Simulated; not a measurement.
# PrC2: what the fields show

```cif
data_structure
_symmetry_space_group_name_H-M 'P 1'
_symmetry_Int_Tables_number 1
_cell_length_a 5.5608
_cell_length_b 5.5881
_cell_length_c 6.5165
_cell_angle_alpha 90.000
_cell_angle_beta 90.000
_cell_angle_gamma 90.000
_cell_volume 202.49
loop_
_atom_site_label
_atom_site_type_symbol
_atom_site_fract_x
_atom_site_fract_y
_atom_site_fract_z
_atom_site_occupancy
Pr1 Pr 0.00000 0.00000 0.00000 1
Pr2 Pr 0.50000 0.00000 0.50000 1
Pr3 Pr 0.50000 0.50000 0.00000 1
Pr4 Pr 0.00000 0.50000 0.50000 1
C1 C 0.00000 0.00000 0.40049 1
C2 C 0.50000 0.00000 0.90049 1
C3 C 0.50000 0.50000 0.40049 1
C4 C 0.00000 0.50000 0.90049 1
C5 C 0.50000 0.00000 0.09951 1
C6 C 0.00000 0.00000 0.59951 1
C7 C 0.00000 0.50000 0.09951 1
C8 C 0.50000 0.50000 0.59951 1
```

Space group Fmmm; started from the CaC2 prototype, which need not be the ambient phase; changed on purpose from its base cell (volume × 1.040); computed pressure about −3 GPa in this cell; the SCF solution may not be the lowest one; Hubbard U of 6 eV on Pr f only; spin-polarised.

Level of theory: DFT PBE+U, scalar-relativistic, plane waves, PAW.

Core electrons are frozen (PAW), and the valence fields are smoothed inside the atomic spheres.

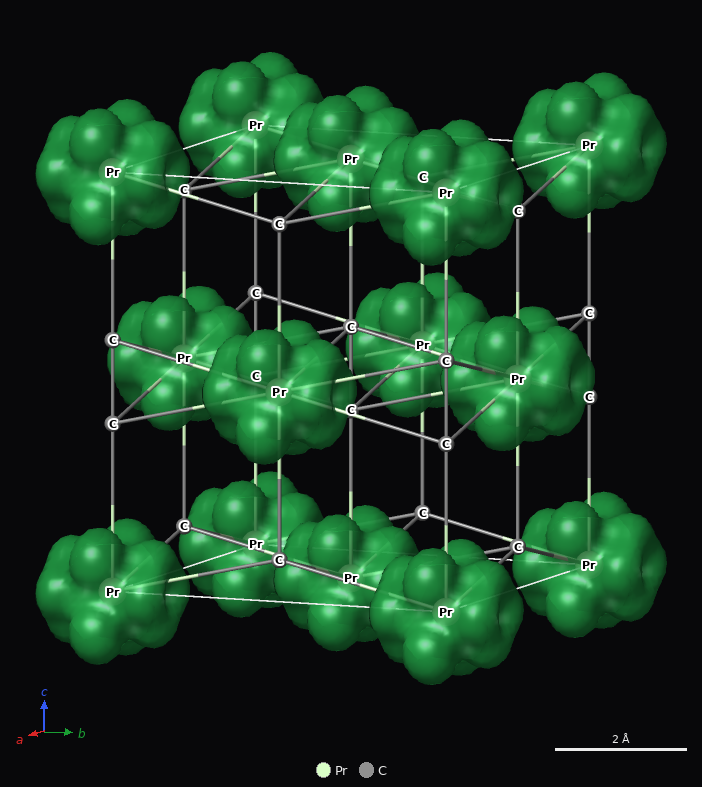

Figure 1. Isosurfaces of the magnetisation density (up minus down) at +0.04 (green) and −0.04 e/Å³ (red), seen slightly off an axis. Sticks mark near contacts.

Which atoms carry the moments, and with what signs?

Answer. The spin density sits on Pr: +1.9 μB (×4) in one cell of 12 atoms: parallel moments, as they must be, since the calculation's own cell holds one magnetic site. The cell of the calculation (3 atoms) carries 2.1 μB of net spin moment. Only one sign reaches the isovalue.

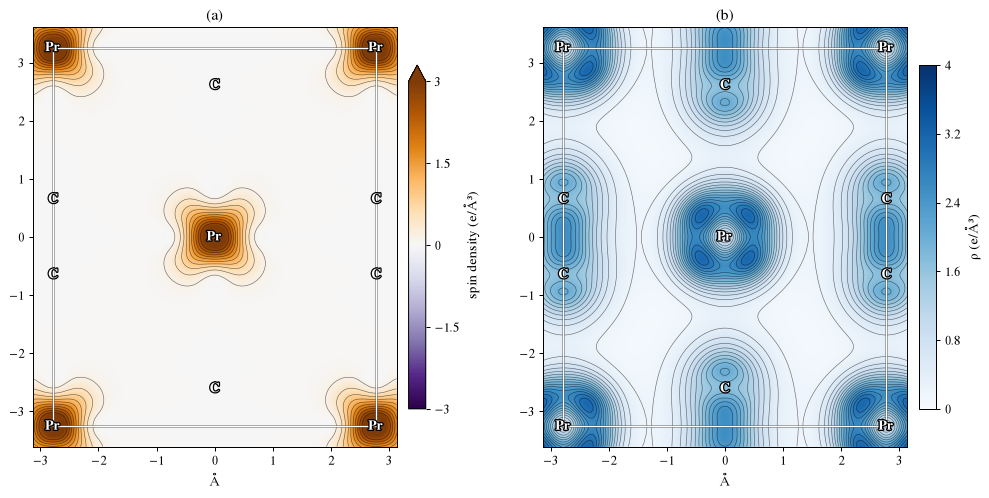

Figure 2. (a) magnetisation density (up minus down); (b) valence electron density on the (010) plane of the conventional cell.

Read the bonding off the picture.

Answer. The section cuts through Pr and C sites. C–C (1.30 Å): the density is about 2.5 e/Å³ at the midpoint. Pr–C (2.61 Å): ρ at the midpoint is about 0.33 e/Å³. Pr–C (2.86 Å): ρ at the midpoint is about 0.2 e/Å³. Between the atoms the lowest density in this plane is 0.09 e/Å³.

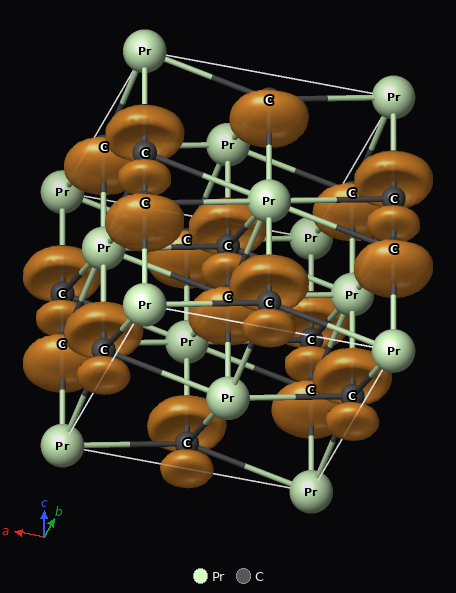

Figure 3. Isosurface of the electron localisation function at 0.8 (orange), seen at an oblique angle. Core shells and regions of very low density are left out. Sticks mark near contacts.

Describe the localisation domains.

Answer. The surface consists of four regions between bonded C–C atoms and eight lobes of the valence shell of C pointing towards Pr, counted in one cell of 12 atoms. Regions shared between cells count once. Along the contacts the grid gives the following. C–C (1.30 Å): the ELF peaks at about 0.90 between the atoms. Pr–C (2.61 Å): the ELF is about 0.20 at the midpoint (no shared electron pair shows on this line).

The PBE+U fixed-volume relaxation behind this (3 atoms in its input) needed 95 s (wall time) on 2 threads of Arm Neoverse V2, with a peak memory of 0.72 GiB. Launch command: `dft run input.yaml --threads 2 --pin off --max-ram 2662MiB --backend cpu --events-out ev --progress --plain --runs-dir out`. The host was shared, so the time is rough. The program was a development build.
